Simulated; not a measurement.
# Bands of 2H-MoS₂ bilayer, 2H (AA') along high-symmetry lines

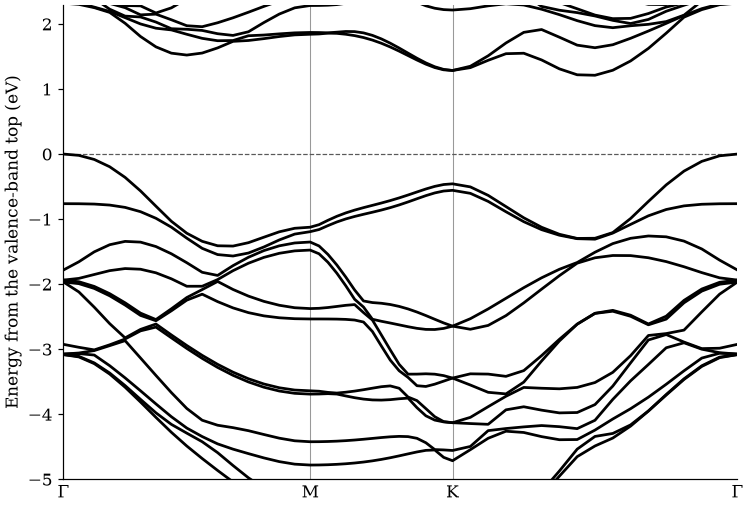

2H-MoS₂ bilayer, 2H (AA'), with a = 3.152 Å in the plane. The bands below were taken from a PBE calculation by the program (a plane-wave cutoff of 420 eV and 18 × 18 × 1 k-points). Zero is the top of the valence band.

Along this path the valence-band top lies at Γ and the conduction-band bottom between Γ and K (about 50 % of the way from Γ). That makes an indirect gap of 1.21 eV. Vertical transitions start at 1.74 eV, at K. Gaps from PBE tend to fall short of measured ones, often by a third or more. The run leaves out spin–orbit coupling, which splits some of these bands by up to a few tenths of an eV.

| point | highest filled (eV) | lowest empty (eV) | difference (eV) |
| --- | --- | --- | --- |
| Γ | 0.00 | 2.32 | 2.32 |
| M | −1.12 | 1.84 | 2.97 |
| K | −0.46 | 1.28 | 1.74 |

Some of these levels lie outside the frame of the plot.

Measured cost: 50 s on 2 threads of Intel Xeon at 2.50GHz (Skylake/Cascade Lake), shared host (SCF, bands and DOS, PBE-D3(BJ), MoS2, 6 atoms, k-mesh 18×18×1, cutoff 420 eV).
